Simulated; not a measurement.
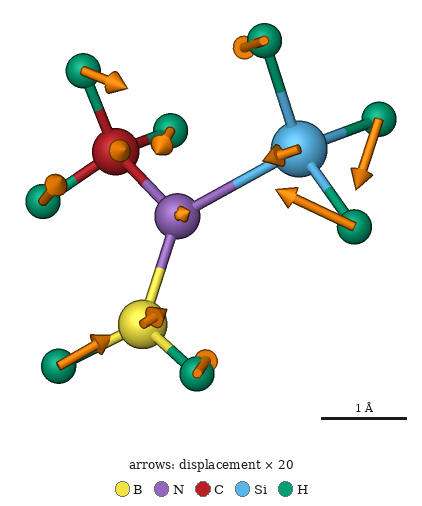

This is a relaxation of CH8BNSi. The starting structure is drawn; orange arrows show the displacements, magnified 20 times. The two geometries are superimposed by the best rigid fit.

A ball-and-stick model, seen at a tilt.

The start comes from PBE-D4/def2-SVP.

Theory: RKS PBE0-D4/def2-TZVP.

Input
```yaml
crystal:
  periodic: [false, false, false]
  atoms:
    - {symbol: B, position_ang: [0.895434, 0.854911, 1.108518]}
    - {symbol: N, position_ang: [0.064939, 0.138622, 0.223838]}
    - {symbol: C, position_ang: [-1.375004, -0.016266, 0.453908]}
    - {symbol: Si, position_ang: [0.706179, -0.628771, -1.256592]}
    - {symbol: H, position_ang: [2.083872, 0.954113, 0.864240]}
    - {symbol: H, position_ang: [0.404613, 1.362017, 2.103301]}
    - {symbol: H, position_ang: [-1.661220, 0.480682, 1.400543]}
    - {symbol: H, position_ang: [-1.969362, 0.435867, -0.370352]}
    - {symbol: H, position_ang: [-1.662562, -1.088561, 0.521206]}
    - {symbol: H, position_ang: [0.372376, -2.097544, -1.232079]}
    - {symbol: H, position_ang: [2.186048, -0.421699, -1.320169]}
    - {symbol: H, position_ang: [0.031587, -0.028571, -2.462562]}
basis:
  gaussian: {orbitals: def2-TZVP}
hamiltonian: {xc: pbe0, dispersion: d4}
relax: {f_tol: 0.005, max_steps: 150}
```

**Which element moves most?**

Hydrogen: up to 0.055 Å, against 0.026 Å for silicon.

**What happened in the run?**

The atom that moves furthest after the best rigid fit is H12 (0.055 Å). By element the largest moves are H 0.055 Å, Si 0.026 Å, B 0.022 Å, C 0.019 Å, N 0.011 Å. Some distances before and after: N2–Si4 1.787 → 1.751 Å, B1–H5 1.217 → 1.197 Å, Si4–H10 1.506 → 1.488 Å, Si4–H11 1.496 → 1.479 Å. Over 9 geometry steps the energy falls by 1.26 kcal/mol. Largest force component: 0.52 eV/Å at the start, 0.00044 eV/Å at the end.

Cost: the PBE0-D4/def2-TZVP relaxation behind this (12 atoms in its input) took 52 s of wall time on 2 threads (processor not recorded). The program was a development build.
